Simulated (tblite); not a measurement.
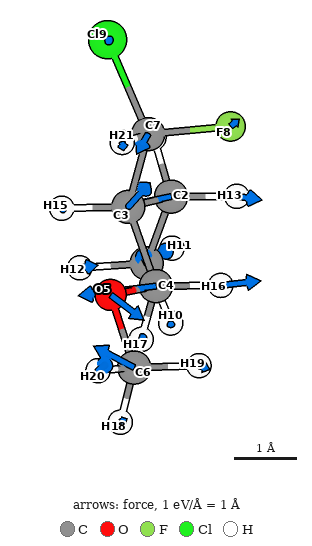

Starting geometry of C$_{6}$H$_{12}$ClFO with the computed forces as blue arrows. Style: ball-and-stick. Shown from a free direction.

These are results of GFN2-xTB geometry optimisation, gas phase in tblite 0.8.0, not measurements. 

> Is this structure relaxed? If not, where do the atoms go?

It isn't relaxed: the largest force vector, on a C atom, is 1.39 eV/Å. The final displacements have little in common with the starting forces (cosine between the two patterns 0.12). The energy falls by 8.30 kJ/mol in 83 geometry steps. An H atom moves most after the best rigid fit: 0.24 Å. By element the largest moves are H 0.24 Å, Cl 0.16 Å, C 0.11 Å, F 0.10 Å, O 0.04 Å. Some distances before and after: C–C 1.562 → 1.532 Å, C–O 1.437 → 1.410 Å, C–H 1.075 → 1.101 Å, C–H 1.107 → 1.088 Å. Among the angles between lasting bonds that change: O–C–H 107.1° → 109.8°, H–C–H 110.7° → 108.7°.

Cost: the GFN2-xTB geometry optimisation behind this (21 atoms in its input) took 0.62 s (wall time) on one thread of Intel Xeon Platinum 8488C, with a peak memory of 0.18 GiB. The host was shared with other jobs, which can slow a run.
